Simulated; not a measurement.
# How the atoms of SnO₂ vibrate

A single layer of SnO₂ with a hexagonal cell, 2.4 Å from its lowest to its highest nuclei, with a = 3.039 Å in the plane. Drawn are two of the zone-centre modes. The arrows give direction and relative size of each atom's displacement. Modes computed with LDA by linear response (a plane-wave cutoff of 420 eV and 12 × 12 × 1 k-points).

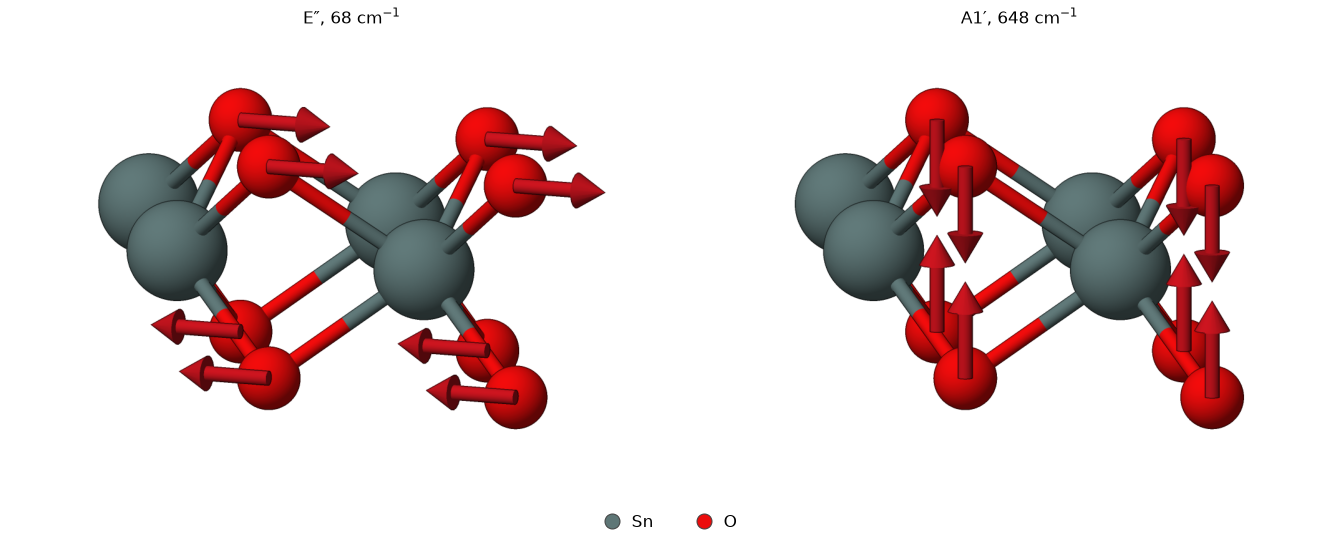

The E″ mode at 68 cm⁻¹ is twofold, so the motion can also point elsewhere; in it only O atoms move. The A1′ mode at 648 cm⁻¹: the Sn atom stays at rest and the O atoms move. It is seen in Raman scattering.

Away from the zone centre this structure has imaginary frequencies with LDA, so it isn't stable at this level.

The run (DFPT phonons and Raman tensors, LDA, SnO2, 3 atoms, k-mesh 12×12×1, cutoff 420 eV) took 3.7 min on 8 threads of Arm Neoverse V2, shared host.
